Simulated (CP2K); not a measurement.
## NEXAFS of formamide monohydrate from linear-response TDDFT

Where do the core excitations of formamide monohydrate lie (N K and O K edges), and which settings decide that?

Method: linear-response TDDFT with core-valence separation, all-electron GAPW, in CP2K 2026.2.

### 1. The structure

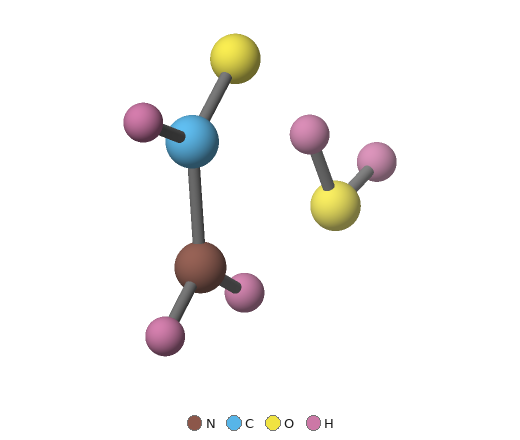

The starting structure, seen from a free direction (nitrogen brown, carbon blue, oxygen yellow, hydrogen pink).

Bond lengths: N1–C2 1.358 Å, C2–O3 1.224 Å, N1–H5 1.009 Å, N1–H6 1.020 Å, C2–H7 1.102 Å, O4–H8 0.983 Å, O4–H9 0.970 Å. Angles: N1–C2–O3 122.6°, N1–C2–H7 113.4°, O3–C2–H7 124.0°, C2–N1–H5 123.3°, C2–N1–H6 118.1°, H5–N1–H6 118.6°, H8–O4–H9 101.7°.

### 2. Relaxing the start structure

The start structure is a rough guess, built from the bonding pattern.

run.inp reads:

```
&GLOBAL
  PROJECT mol
  RUN_TYPE GEO_OPT
  PRINT_LEVEL LOW
  PREFERRED_DIAG_LIBRARY SCALAPACK
&END GLOBAL
&MOTION
  &GEO_OPT
    OPTIMIZER BFGS
    MAX_ITER 160
    MAX_FORCE 1.0E-3
    RMS_FORCE 6.0E-4
    MAX_DR 2.0E-2
    RMS_DR 1.0E-2
  &END GEO_OPT
&END MOTION
&FORCE_EVAL
  &DFT
    BASIS_SET_FILE_NAME BASIS_MOLOPT_UZH
    POTENTIAL_FILE_NAME POTENTIAL_UZH
    CHARGE 0
    &MGRID
      CUTOFF 320
      REL_CUTOFF 40
    &END MGRID
    &SCF
      EPS_SCF 1.0E-6
      MAX_SCF 60
    &END SCF
    &XC
      &XC_FUNCTIONAL PBE
      &END XC_FUNCTIONAL
    &END XC
  &END DFT
  &SUBSYS
    &CELL
      ABC 12 12 12
      PERIODIC XYZ
    &END CELL
    &TOPOLOGY
      &CENTER_COORDINATES
      &END CENTER_COORDINATES
    &END TOPOLOGY
    &COORD
      N     0.147000    0.453000   -1.098200
      C    -1.026100   -0.155800   -0.785800
      O    -1.245000   -0.640700    0.316400
      O     1.160400   -0.084000    1.620000
      H     0.338400    0.856200   -2.003400
      H     0.868800    0.503300   -0.379000
      H    -1.748800   -0.166500   -1.617300
      H     0.252000   -0.393100    1.405700
      H     1.253300   -0.372400    2.541600
    &END COORD
    &KIND N
      BASIS_SET TZV2P-MOLOPT-PBE-GTH-q5
      POTENTIAL GTH-PBE-q5
    &END KIND
    &KIND C
      BASIS_SET TZV2P-MOLOPT-PBE-GTH-q4
      POTENTIAL GTH-PBE-q4
    &END KIND
    &KIND O
      BASIS_SET TZV2P-MOLOPT-PBE-GTH-q6
      POTENTIAL GTH-PBE-q6
    &END KIND
    &KIND H
      BASIS_SET TZV2P-MOLOPT-PBE-GTH-q1
      POTENTIAL GTH-PBE-q1
    &END KIND
  &END SUBSYS
&END FORCE_EVAL
```

On the command line:

```sh
$ OMP_NUM_THREADS=2 cp2k.psmp -i run.inp -o run.out
```

Numbers of over 12 decimals in the logs are rounded to 6 here.

Output:

```text
 [... set-up and first SCF ...]
    14 DIIS/Diag.  0.16E-05    1.1     0.00000057       -50.6876588574 -4.84E-11
  *** SCF run converged in    14 steps ***
  Electronic density on regular grids:        -26.0000000044       -0.0000000044
  Core density on regular grids:               25.9999999989       -0.0000000011
  Total charge density on r-space grids:       -0.0000000055
  Total charge density g-space grids:          -0.0000000055
  Overlap energy of the core charge distribution:               8.17737e-07
[...]
Total charge density on r-space grids:        0.0000000683
  Total charge density g-space grids:           0.0000000683
  Overlap energy of the core charge distribution:               6.69775e-07
  Self energy of the core charge distribution:               -128.294079
  Core Hamiltonian energy:                                     37.779317
  Hartree energy:                                              52.897525
  Exchange-correlation energy:                                -13.072430
  Total energy:                                               -50.689665
 ENERGY| Total FORCE_EVAL ( QS ) energy [hartree]            -50.689665
```

The job ended after 1.8 min (2 threads of Arm Neoverse V1, shared host; peak memory 0.99 GiB).

The optimisation converged. Bond lengths (Å): N1–C2 1.353, C2–O3 1.237, N–H 1.013 to 1.022, C–H 1.109, O–H 0.970 to 0.991.

### 3. N K edge, PBEh(45%), aug-cc-pVDZ

These atoms are excited: N1 (bonded to C and 2 H, gives 1 H bond).

run.inp reads:

```
&GLOBAL
  PROJECT mol
  RUN_TYPE ENERGY
  PRINT_LEVEL LOW
  PREFERRED_DIAG_LIBRARY SCALAPACK
&END GLOBAL
&FORCE_EVAL
  &DFT
    BASIS_SET_FILE_NAME EMSL_BASIS_SETS
    POTENTIAL_FILE_NAME POTENTIAL
    AUTO_BASIS RI_XAS MEDIUM
    CHARGE 0
    &MGRID
      CUTOFF 300
      REL_CUTOFF 50
      NGRIDS 5
    &END MGRID
    &QS
      METHOD GAPW
    &END QS
    &POISSON
      PERIODIC NONE
      PSOLVER WAVELET
    &END POISSON
    &SCF
      SCF_GUESS ATOMIC
      EPS_SCF 1.0E-07
      MAX_SCF 60
    &END SCF
    &XC
      &XC_FUNCTIONAL
        &HYB_GGA_XC_PBEH
          _BETA 0.45
        &END HYB_GGA_XC_PBEH
      &END XC_FUNCTIONAL
      &HF
        FRACTION 0.45
        &MEMORY
          MAX_MEMORY 4800
        &END MEMORY
      &END HF
    &END XC
    &XAS_TDP
      &DONOR_STATES
        DEFINE_EXCITED BY_INDEX
        ATOM_LIST 1
        STATE_TYPES 1s
        N_SEARCH 4
        LOCALIZE
      &END DONOR_STATES
      TAMM_DANCOFF T
      N_EXCITED 24
      GRID N 150 200
      &KERNEL
        RI_REGION 3
        &XC_FUNCTIONAL
          &HYB_GGA_XC_PBEH
            _BETA 0.45
          &END HYB_GGA_XC_PBEH
        &END XC_FUNCTIONAL
        &EXACT_EXCHANGE
          FRACTION 0.45
        &END EXACT_EXCHANGE
      &END KERNEL
    &END XAS_TDP
    &LOCALIZE
    &END LOCALIZE
  &END DFT
  &SUBSYS
    &CELL
      ABC 13 13 13
      PERIODIC NONE
    &END CELL
    &TOPOLOGY
      &CENTER_COORDINATES
      &END CENTER_COORDINATES
    &END TOPOLOGY
    &COORD
      N     0.173810    0.439417   -1.108661
      C    -1.003613   -0.144973   -0.790112
      O    -1.268294   -0.638628    0.312899
      O     1.127358   -0.104790    1.639717
      H     0.312673    0.857261   -2.020454
      H     0.902008    0.519857   -0.395980
      H    -1.738583   -0.152612   -1.620758
      H     0.210587   -0.412953    1.421871
      H     1.284053   -0.362577    2.561478
    &END COORD
    &KIND N
      BASIS_SET aug-cc-pVDZ
      POTENTIAL ALL
    &END KIND
    &KIND C
      BASIS_SET aug-cc-pVDZ
      POTENTIAL ALL
    &END KIND
    &KIND O
      BASIS_SET aug-cc-pVDZ
      POTENTIAL ALL
    &END KIND
    &KIND H
      BASIS_SET aug-cc-pVDZ
      POTENTIAL ALL
    &END KIND
  &END SUBSYS
&END FORCE_EVAL
```

Output:

```text
[banner, memory and clock lines left out]
 [... set-up lines ...]
 [... banner ...]
 TOTAL NUMBERS AND MAXIMUM NUMBERS
  Total number of            - Atomic kinds:                                   4
                             - Atoms:                                          9
                             - Shell sets:                                    57
                             - Shells:                                        61
                             - Primitive Cartesian functions:                103
                             - Cartesian basis functions:                    145
                             - Spherical basis functions:                    137
  Maximum angular momentum of the orbital basis functions:                     2
 SCF PARAMETERS         Density guess:                                    ATOMIC
                        max_scf:                                              60
                        max_scf_history:                                       0
                        max_diis:                                              4
                        eps_scf:                                        1.00E-07
                        eps_scf_history:                                0.00E+00
                        eps_diis:                                       1.00E-01
                        eps_eigval:                                     1.00E-05
                        level_shift [a.u.]:                             0.000000
                        Mixing method:                           DIRECT_P_MIXING
                        No outer SCF
 Extrapolation method: initial_guess
 Number of electrons:                                                         34
 Number of occupied orbitals:                                                 17
 Number of molecular orbitals:                                                17
 Number of orbital functions:                                                137
 Number of independent orbital functions:                                    137
 SCF WAVEFUNCTION OPTIMIZATION
  Step     Update method      Time    Convergence         Total energy    Change
     1 P_Mix/Diag. 0.40E+00    8.8     0.41570523      -246.6785817507 -2.47E+02
     2 P_Mix/Diag. 0.40E+00    2.5     0.25171660      -246.3309121631  3.48E-01
     3 P_Mix/Diag. 0.40E+00    2.5     0.15448497      -246.1965630743  1.34E-01
     4 P_Mix/Diag. 0.40E+00    2.5     0.09536633      -246.1456282589  5.09E-02
     5 DIIS/Diag.  0.75E-02    2.5     0.06291485      -246.1261538008  1.95E-02
     6 DIIS/Diag.  0.27E-02    2.5     0.00325559      -246.1134753007  1.27E-02
     7 DIIS/Diag.  0.16E-02    2.5     0.00115910      -246.1134988620 -2.36E-05
     8 DIIS/Diag.  0.14E-02    2.5     0.00098933      -246.1134994106 -5.49E-07
     9 DIIS/Diag.  0.72E-03    2.5     0.00025987      -246.1135025088 -3.10E-06
    10 DIIS/Diag.  0.12E-03    2.5     0.00009739      -246.1135027209 -2.12E-07
    11 DIIS/Diag.  0.69E-04    2.4     0.00002023      -246.1135027319 -1.10E-08
    12 DIIS/Diag.  0.29E-04    2.6     0.00000799      -246.1135027344 -2.52E-09
    13 DIIS/Diag.  0.51E-05    2.6     0.00000324      -246.1135027350 -5.81E-10
    14 DIIS/Diag.  0.61E-05    2.6     0.00000215      -246.1135027350  1.99E-13
    15 DIIS/Diag.  0.12E-05    2.6     0.00000045      -246.1135027350 -2.15E-11
    16 DIIS/Diag.  0.22E-06    2.7     0.00000015      -246.1135027350 -1.25E-12
    17 DIIS/Diag.  0.20E-06    2.6     0.00000006      -246.1135027350  1.99E-13
  *** SCF run converged in    17 steps ***
  Electronic density on regular grids:        -26.5286991275        7.4713008725
  Core density on regular grids:               34.0000000000       -0.0000000000
  Hard and soft densities (Lebedev):         -143.2195782251     -135.7482767742
  Total Rho_soft + Rho1_hard - Rho1_soft      -34.0000005784
  Total charge density (r-space):              -0.0000005784
  Total Rho_soft + Rho0_soft (g-space):        -0.0000006448
  Overlap energy of the core charge distribution:               2.15234e-06
  Self energy of the core charge distribution:               -229.784934
  Core Hamiltonian energy:                                    -25.184173
  Hartree energy:                                              73.126205
  Exchange-correlation energy:                                 -7.903819
  Hartree-Fock Exchange energy:                               -13.486911
  GAPW| Exc from hard and soft atomic rho1:                    -9.691985
  GAPW| local Eh = 1 center integrals:                        -33.187889
  Total energy:                                              -246.113503
  !===========================================================================!
  !                              XAS TDP                                      !
  !    Starting TDDFPT driven X-rays absorption spectroscopy calculations     !
  !===========================================================================!
  # Create and initialize the XAS_TDP environment
 LOCALIZE| The spread relative to a set of orbitals is computed
 LOCALIZE| Orbitals to be localized: Those with index between          1 and        4
 LOCALIZE| Spread defined by the Berry phase operator
 LOCALIZE| Optimal unitary transformation generated by Jacobi algorithm
  XAS_TDP| Reference calculation: Restricted Closed-Shell Kohn-Sham
  XAS_TDP| Tamm-Dancoff Approximation (TDA): On
  XAS_TDP| Transition Dipole Representation: VELOCITY
  XAS_TDP| EPS_PGF_XAS: 1.0E-05 (= EPS_PGF_ORB)
  XAS_TDP| EPS_FILTER: 1.0E-10
  XAS_TDP| Radial Grid(s) Info: Kind,  na,  nr
                                   N, 150, 200
  XAS_TDP| RI Region's Radius:  3.00 Ang
  XAS_TDP| XC Kernel Functional(s) used for the kernel:
 [... set-up lines ...]
  XAS_TDP| Exact Exchange Kernel: Yes
  EXACT_EXCHANGE| Scale: 0.450
  EXACT_EXCHANGE| Potential : Coulomb
  EXACT_EXCHANGE| EPS_SCREENING: 1.0E-08
  XAS_TDP| Overlap matrix occupation:  1.00
  # Localizing core orbitals for better identification
    Spread Functional     sum_in -w_i ln(|z_in|^2)    sum_in w_i(1-|z_in|^2)
                          sum_in w_i(1-|z_in|^2)/n
    Initial Spread (Berry) :                 0.2762831969        0.2760605691
                                             0.0690151423
    Localization by iterative Jacobi rotation
    Localization  for spin   1 converged in      1 iterations
    Spread Functional     sum_in -w_i ln(|z_in|^2)    sum_in w_i(1-|z_in|^2)
                          sum_in w_i(1-|z_in|^2)/n
    Total Spread (Berry) :                   0.2762622270        0.2760396237
                                             0.0690099059
  # Diagonalize localized MOs wrt the KS matrix in the subspace of each excited
    atom for better donor state identification.
  # Assign the relevant subset of the    4  lowest energy MOs to excited atoms
                    Associated    Associated        Distance to   MO spread (Ang^2)
  Spin  MO index    atom index     atom kind    MO center (Ang)   -w_i ln(|z_ij|^2)
     1         3             1             N          2.012E-05           1.986E-02
  # Integrating the xc kernel on the atomic grids ...
      Excited atom, natoms in RI_REGION:
                 1                    8
  # Computing the RI 3-center Coulomb integrals ...
  # Computing the RI 3-center Exchange integrals for batch    1(/   1) of 1 atoms of kind: N
  # Start of calculations for donor state of type 1s for atom   1 of kind N
    The following localized MO(s) have been associated with the donor state(s)
    based on the overlap with the components of a minimal STO basis:
                                             Spin   MO index     overlap(sum)
                                                1          3          0.99478
    The next best overlap for spin 1 is 0.00000 for MO with index    1
    Mulliken population analysis retricted to the associated MO(s) yields:
                                                  Spin  MO index     charge
                                                     1         3      0.995
    Calculations done:
    First singlet XAS excitation energy (eV):                397.656127
  !===========================================================================!
  !     End of TDDFPT driven X-rays absorption spectroscopy calculations      !
  !===========================================================================!
 ENERGY| Total FORCE_EVAL ( QS ) energy [hartree]           -246.113503
```

It took 55 s on 2 threads; peak memory 1.4 GiB.

137 basis functions. The leading line of an atom is its first one with 35 % of the strongest within 2.5 eV of its lowest line over the strength cut. The first lines with a strength over 0.0015, states within 0.01 eV together:

| atom | energy (eV) | states | strength, one atom |
| --- | --- | --- | --- |
| N1 (bonded to C and 2 H, gives 1 H bond) | 397.66 | 1 | 0.0226 |
|  | 398.57 | 1 | 0.0136 |
|  | 399.88 | 1 | 0.0122 |
|  | 400.59 | 1 | 0.0033 |
|  | 401.11 | 1 | 0.0048 |
|  | 401.19 | 1 | 0.0047 |
|  | 401.50 | 1 | 0.0090 |

On this uncorrected scale the thresholds (GW2X ionisation energy less its shift, from the run below) lie at N1 401.5 eV; lines above them are discretised continuum.

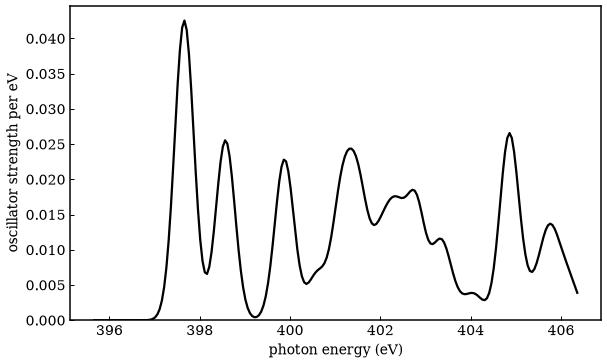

The N K spectrum of all atoms, Gaussian full width 0.5 eV.

### 4. GW2X correction, N K edge

Changed: GW2X switched on. The orbitals of the earlier run with this functional and basis are copied in, so most of the SCF is skipped.

run.inp, as its differences from that of step 3:

```diff
@@ -25,3 +25,3 @@
     &SCF
-      SCF_GUESS ATOMIC
+      SCF_GUESS RESTART
       EPS_SCF 1.0E-07
@@ -64,2 +64,4 @@
       &END KERNEL
+      &GW2X
+      &END GW2X
     &END XAS_TDP
```

Output:

```text
 [... SCF ...]
 Total energy:                                              -246.113503
 [...]
  # Start of calculations for donor state of type 1s for atom   1 of kind N
    The following localized MO(s) have been associated with the donor state(s)
    based on the overlap with the components of a minimal STO basis:
                                             Spin   MO index     overlap(sum)
                                                1          3          0.99478
    The next best overlap for spin 1 is 0.00000 for MO with index    1
    Mulliken population analysis retricted to the associated MO(s) yields:
                                                  Spin  MO index     charge
                                                     1         3      0.995
    - GW2X correction for donor MO with spin  1 and MO index    3:
                             iteration                convergence (eV)
                                     1                       14.282733
                                     2                        2.944355
                                     3                        0.048199
                                     4                        0.000011
      Final GW2X shift for this donor MO (eV):   5.492746
    Calculations done:
    First singlet XAS excitation energy (eV):                403.148872
    Ionization potentials for XPS (GW2X):                    407.016718
  !===========================================================================!
  !     End of TDDFPT driven X-rays absorption spectroscopy calculations      !
  !===========================================================================!
 ENERGY| Total FORCE_EVAL ( QS ) energy [hartree]           -245.001702
```

Wall time 16 s (2 threads); peak memory 1.4 GiB.

The closing ENERGY line (-245.002 Ha) differs from the SCF total energy (-246.114 Ha); it is printed after the GW2X step and isn't used here.

Against PBEh(45%) in aug-cc-pVDZ, the leading line moves by +5.49 eV, to 403.15 eV.

| atom | GW2X shift (eV) | core ionisation energy (eV) | leading line (eV) | term value (eV) |
| --- | --- | --- | --- | --- |
| N1 | 5.49 | 407.02 | 403.15 | 3.87 |

### 5. O K edge, PBEh(45%), aug-cc-pVDZ

These atoms are excited: O3 (bonded to C, takes 1 H bond) and O4 (bonded to 2 H, gives 1 H bond, takes 1).

run.inp, as its differences from that of step 4:

```diff
@@ -45,4 +45,4 @@
         DEFINE_EXCITED BY_INDEX
-        ATOM_LIST 1
-        STATE_TYPES 1s
+        ATOM_LIST 3 4
+        STATE_TYPES 1s 1s
         N_SEARCH 4
@@ -52,3 +52,3 @@
       N_EXCITED 24
-      GRID N 150 200
+      GRID O 150 200
       &KERNEL
@@ -64,4 +64,2 @@
       &END KERNEL
-      &GW2X
-      &END GW2X
     &END XAS_TDP
```

Output:

```text
 [... SCF ...]
 Total energy:                                              -246.113503
 [...]
  # Start of calculations for donor state of type 1s for atom   3 of kind O
    The following localized MO(s) have been associated with the donor state(s)
    based on the overlap with the components of a minimal STO basis:
                                             Spin   MO index     overlap(sum)
                                                1          1          0.99641
[...]
Mulliken population analysis retricted to the associated MO(s) yields:
                                                  Spin  MO index     charge
                                                     1         2      0.998
    Calculations done:
    First singlet XAS excitation energy (eV):                529.800680
  !===========================================================================!
  !     End of TDDFPT driven X-rays absorption spectroscopy calculations      !
  !===========================================================================!
 ENERGY| Total FORCE_EVAL ( QS ) energy [hartree]           -246.113503
```

Wall time 18 s (2 threads); peak memory 1.4 GiB.

137 basis functions. The leading line of an atom is its first one with 35 % of the strongest within 2.5 eV of its lowest line over the strength cut. The first lines with a strength over 0.0015, states within 0.01 eV together:

| atom | energy (eV) | states | strength, one atom |
| --- | --- | --- | --- |
| O3 (bonded to C, takes 1 H bond) | 527.63 | 1 | 0.0356 |
|  | 530.95 | 1 | 0.0020 |
|  | 531.77 | 1 | 0.0015 |
|  | 532.41 | 1 | 0.0024 |
|  | 533.26 | 1 | 0.0022 |
|  | 533.68 | 1 | 0.0068 |
|  | 534.54 | 1 | 0.0015 |
| O4 (bonded to 2 H, gives 1 H bond, takes 1) | 529.80 | 1 | 0.0138 |
|  | 531.27 | 1 | 0.0037 |
|  | 531.87 | 1 | 0.0041 |
|  | 532.05 | 1 | 0.0144 |
|  | 532.58 | 1 | 0.0027 |
|  | 532.69 | 1 | 0.0080 |
|  | 533.32 | 1 | 0.0042 |

On this uncorrected scale the thresholds (GW2X ionisation energy less its shift, from the run below) lie at O3 532.7 and O4 532.6 eV; lines above them are discretised continuum.

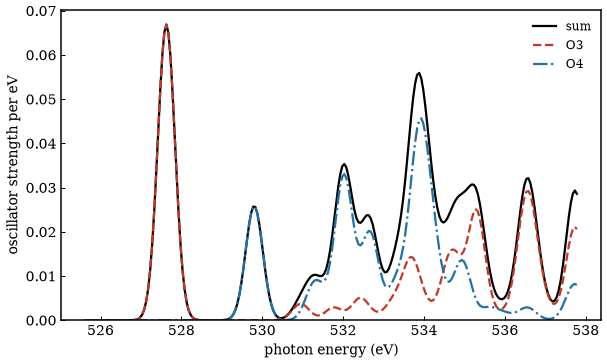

The O K spectrum of all atoms, Gaussian full width 0.5 eV.

[end of part 1 of 2]

[Banner, clock and machine lines of the logs are left out without a mark of their own.]

[Logs are printed without paths, hosts, clocks, repeated set-up lines and the standing remarks that a program may print on its own settings, such as how far it seeks lower states.]

[Hosts, paths, dates, database ids (printed as entryN), source tags and the programs' standing remarks are cut or masked in the printed files.]
